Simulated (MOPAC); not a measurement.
## C2H8Ge2NS: property calculation

C2H8Ge2NS, multiplicity 2, SMILES C[C](=S)[GeH2][N][GeH3], set up with PM7, unrestricted, dispersion built in (MOPAC 23.2.5).

The geometry comes from this level: GFN2-xTB.

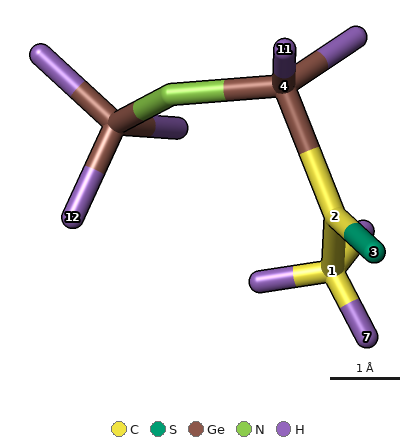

**Figure 1.** The input geometry (stick view, seen at a tilt; atoms are numbered from 1 in the order of the input). Sticks mark near contacts.

**The input (input.mop)**
```
PM7 1SCF ITRY=52 UHF DOUBLET BONDS BONDS AM1 AUX(PRECISION=9) THREADS=1
C2H8Ge2NS charge 0

C     -0.227190 1    -1.113920 1     1.489300 1
C      1.112840 1    -1.008000 1     0.887690 1
S      2.488580 1    -1.345990 1     1.640240 1
Ge     1.209370 1    -0.354800 1    -1.040780 1
N      0.391670 1     1.177710 1    -1.096280 1
Ge    -1.279920 1     1.771780 1    -0.944420 1
H     -0.204360 1    -1.556040 1     2.483840 1
H     -0.878170 1    -1.695360 1     0.833240 1
H     -0.659130 1    -0.110520 1     1.545560 1
H      0.626880 1    -1.541990 1    -1.792850 1
H      2.667050 1    -0.190690 1    -1.355370 1
H     -1.396010 1     2.467750 1     0.386100 1
H     -1.487420 1     2.777440 1    -2.030100 1
H     -2.364210 1     0.722640 1    -1.006170 1
```

Machine: 1 thread of Arm Neoverse N1, 90 GiB of memory available, shared host.

Run as:
```bash
mopac input.mop
```

**What the program printed**
```
MOPAC v23.2.5
AM1 CALCULATION RESULTS

 *  AM1        - The AM1 Hamiltonian to be used
 *  PM7        - The PM7 Hamiltonian to be used
 *  DOUBLET    - SPIN STATE DEFINED AS A DOUBLET
 *  UHF        - UNRESTRICTED HARTREE-FOCK CALCULATION
 *  1SCF       - DO 1 SCF AND THEN STOP
 *  THREADS=1  - MULTI-THREADING NOT USED
 *  ITRY=      - DO A MAXIMUM OF    52 ITERATIONS FOR SCF
 *  AUX        - OUTPUT AUXILIARY INFORMATION
 *  BONDS      - FINAL BOND-ORDER MATRIX TO BE PRINTED

           ONLY ONE OF MNDO, MNDOD, AM1, PM3, RM1, PM6, PM7, PM8, AND INDO ALLOWED

          IMPOSSIBLE OPTION REQUESTED
 *
 *  Errors detected in keywords.  Job stopped here to avoid wasting time.
 *

 *                                                                            *
 *     Error and normal termination messages reported in this calculation     *
 *                                                                            *
 * IMPOSSIBLE OPTION REQUESTED                                                *
 * JOB ENDED NORMALLY                                                         *
 *                                                                            *

 TOTAL JOB TIME:             0.00 SECONDS

 == MOPAC DONE ==
```

**What the run reported**

- outcome: refused by the program

**What went wrong**

Some settings of this run were drawn to be unusual or wrong. The program refused the input: “IMPOSSIBLE OPTION REQUESTED”
